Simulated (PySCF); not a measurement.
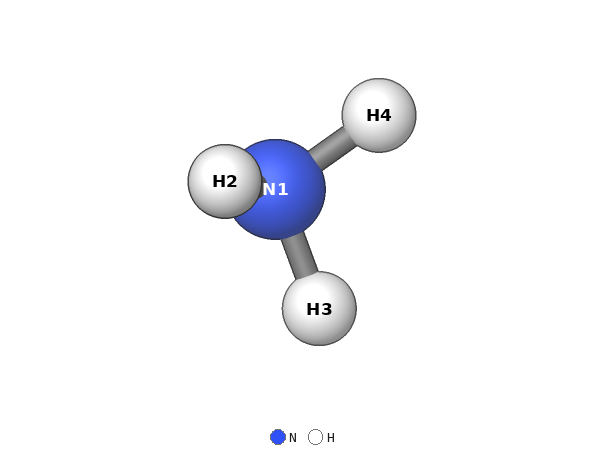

Numbered structure. The computed structure is the end point of a PBE0-D3(BJ)/def2-SVP optimisation. No frequency run is at hand to confirm it as a minimum.

Give these bond angles: H2–N1–H3.

| angle | degrees |
| --- | --- |
| H2–N1–H3 | 105.3 |

The PBE0-D3(BJ)/def2-SVP geometry optimisation behind this (4 atoms in its input) took 3 s on one thread (processor not recorded).
